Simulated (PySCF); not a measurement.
**[Nd(Cp)(OCH3)2]+: how tightly the ligands are held**

What does it cost to pull a ligand from [Nd(Cp)(OCH3)2]+? It is a constructed species; whether it can be made isn't addressed.

Program: PySCF 2.14.0. Level of theory: PBE0, Nd lcecp-2-SVP with ECP48, C def2-SVP, H def2-SVP, O def2-SVP; scalar-relativistic core potentials, no spin–orbit coupling. These are calculated values, not measurements.

1 further run of the same task is left out (for a known fault of the program). Runs told in other sessions of the task aren't counted.

## (1) The starting structure

21 atoms, charge 1, spin multiplicity 1.

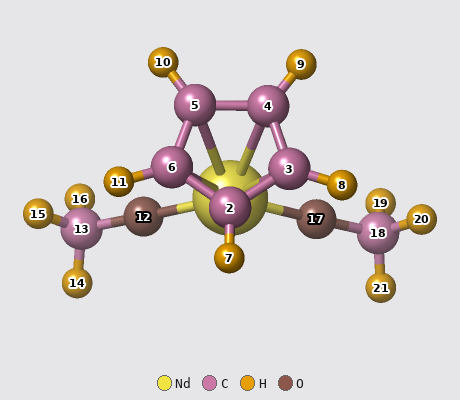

The structure; neodymium yellow, carbon pink, hydrogen amber, oxygen brown; atoms are numbered from 1 in the order of the file.

Coordinates:

```
atom    x (Å)    y (Å)    z (Å)
 Nd1   0.0000   0.0298  -0.4127
  C2   0.0000   1.2052   1.9445
  C3  -1.1534   0.3720   1.9639
  C4  -0.7160  -0.9674   1.9276
  C5   0.7160  -0.9674   1.9276
  C6   1.1534   0.3720   1.9639
  H7   0.0000   2.2969   1.9973
  H8  -2.1902   0.7105   1.9934
  H9  -1.3559  -1.8522   1.9514
 H10   1.3559  -1.8522   1.9514
 H11   2.1902   0.7105   1.9934
 O12   1.6975   0.0132  -1.4828
 C13   2.9094  -0.0067  -2.1977
 H14   2.9809   0.8876  -2.8355
 H15   3.7623  -0.0227  -1.5023
 H16   2.9504  -0.9001  -2.8392
 O17  -1.6975   0.0132  -1.4828
 C18  -2.9094  -0.0067  -2.1977
 H19  -2.9504  -0.9001  -2.8392
 H20  -3.7623  -0.0227  -1.5023
 H21  -2.9809   0.8876  -2.8355
```

Formal oxidation states: Nd +4. Ligands: Cp is cyclopentadienyl. Each metal's 2 4f electrons lie in its core potential, so multiplicities, spins and levels count the valence alone. An earlier session relaxed this geometry at PBE0, Nd lcecp-2-SVP with ECP48, C def2-SVP, H def2-SVP, O def2-SVP (singlet, point group Cs).

## (2) Cp taken off

The ligand (atoms 2, 3, 4, 5, 6, 7, 8, 9, 10, 11) keeps its formal charge and a closed shell where it can; ligand and rest are solved at the complex's geometry, in vacuum, with the settings of the relaxation.

```
   part  charge    state  energy (Eh)
complex       1  singlet  -462.872046
 ligand      -1  singlet  -193.143657
   rest       2  singlet  -269.195256
```

Wall time 3.7 s (4 threads of Intel Xeon at 2.70GHz, shared host).

## (3) Rigid scan of Cp

Atoms 2, 3, 4, 5, 6, 7, 8, 9, 10, 11 move together along the line from atom 1; the distance is to the donor, the donors' midpoint or the ring centre. Each point starts from the density of the one before.

```
distance (Å)  energy from the relaxed point (eV)
        2.07                               1.006
        2.17                               0.400
        2.27                               0.090
        2.37                               0.000
        2.47                               0.070
        2.57                               0.255
        2.77                               0.831
        3.07                               1.894
        3.47                               3.229
        3.97                               4.455
```

Run time: 1.8 min. Hardware: 4 threads of Intel Xeon at 2.70GHz, shared host.

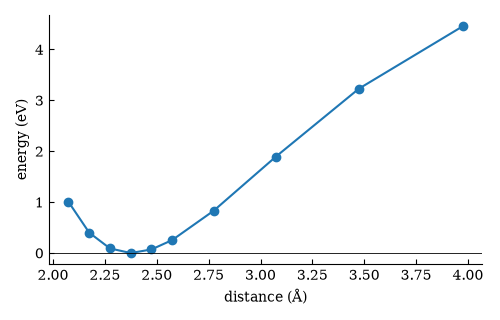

Energy along the rigid scan of Cp.

## (4) OCH3 taken off

The ligand (atoms 12, 13, 14, 15, 16) keeps its formal charge and a closed shell where it can; ligand and rest are solved at the complex's geometry, in vacuum, with the settings of the relaxation.

```
   part  charge    state  energy (Eh)
complex       1  singlet  -462.872046
 ligand      -1  singlet  -114.837197
   rest       2  singlet  -347.462520
```

Run time: 7.6 s. Hardware: 4 threads of Intel Xeon at 2.70GHz, shared host.

## (5) Rigid scan of OCH3

Atoms 12, 13, 14, 15, 16 move together along the line from atom 1; the distance is to the donor, the donors' midpoint or the ring centre. Each point starts from the density of the one before.

```
distance (Å)  energy from the relaxed point (eV)
        1.71                               1.902
        1.81                               0.721
        1.91                               0.154
        2.01                               0.000
        2.11                               0.116
        2.21                               0.402
        2.41                               1.231
        2.71                               2.605
        3.11                               4.126
```

Run time: 6.9 min. Hardware: 4 threads of Intel Xeon at 2.70GHz, shared host.

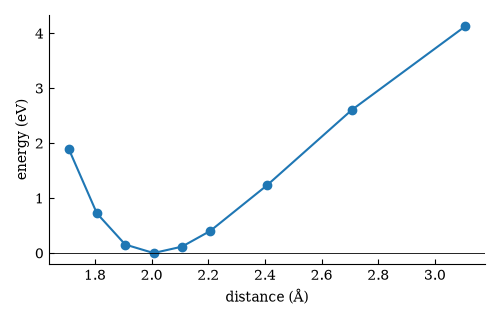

Energy along the rigid scan of OCH3.

## (6) Summary of results

| quantity | value |
| --- | --- |
| taking off Cp | 14.51 eV |
| stiffness of the Cp contact | 16.0 eV/Å² |
| taking off OCH3 | 15.57 eV |
| stiffness of the OCH3 contact | 27.0 eV/Å² |

Taking off Cp as a fragment of charge -1 costs 14.51 eV, much of it the attraction of the two charges. Near 2.37 Å the Cp contact has a stiffness of about 16.0 eV/Å², and the energy stands 4.45 eV higher at 3.97 Å. Taking off OCH3 as a fragment of charge -1 costs 15.57 eV, much of it the attraction of the two charges. Near 2.01 Å the OCH3 contact has a stiffness of about 27.0 eV/Å², and the energy stands 4.13 eV higher at 3.11 Å. The free anion is solved without diffuse functions, no counterpoise correction is made, and the parts aren't relaxed; each of these makes the binding look larger. These are double-zeta-type bases without diffuse functions. Spin–orbit coupling is left out. The core potential fixes the 4f count, so no charge can pass from the ligands into that shell.
